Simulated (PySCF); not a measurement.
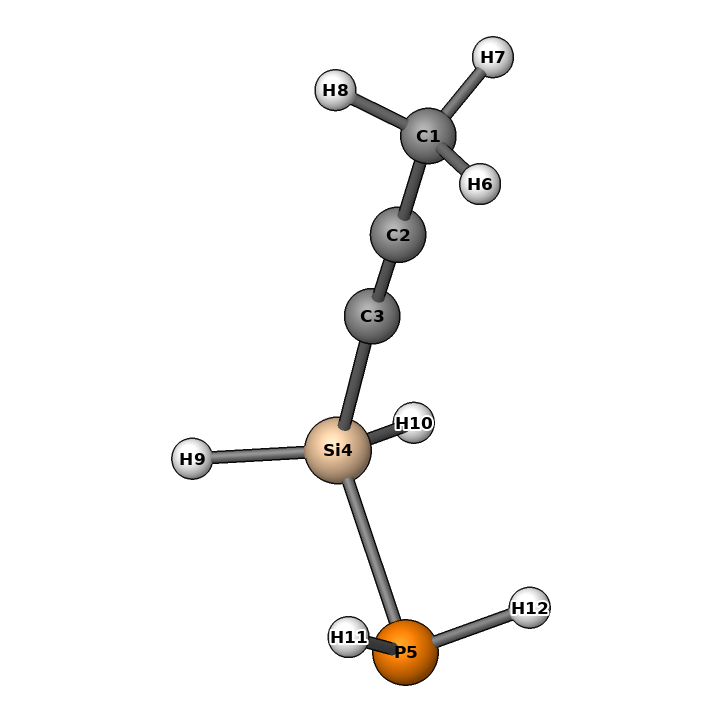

The questions are on ESP-fitted charges. Computed geometry: GFN2-xTB optimisation. No frequency run is at hand to confirm it as a minimum. Method: PBE0/pcSseg-1, gas phase (PySCF 2.14.0).

Give the ESP-fitted charges atom by atom.

| atom | value (e) |
| --- | --- |
| C1 | −0.56 |
| C2 | 0.29 |
| C3 | −0.59 |
| Si4 | 0.62 |
| P5 | −0.43 |
| H6 | 0.18 |
| H7 | 0.19 |
| H8 | 0.19 |
| H9 | −0.09 |
| H10 | −0.09 |
| H11 | 0.14 |
| H12 | 0.14 |

The geometry is semi-empirical. Around P, Si such bond lengths and angles can be off by a tenth of an ångström or more and by several degrees, and values that hang on the shape move with them.

Time and hardware: the PBE0/pcSseg-1 NMR shielding run behind this took 11 s of wall time on one thread of Intel Xeon 6975P-C. Shared host.
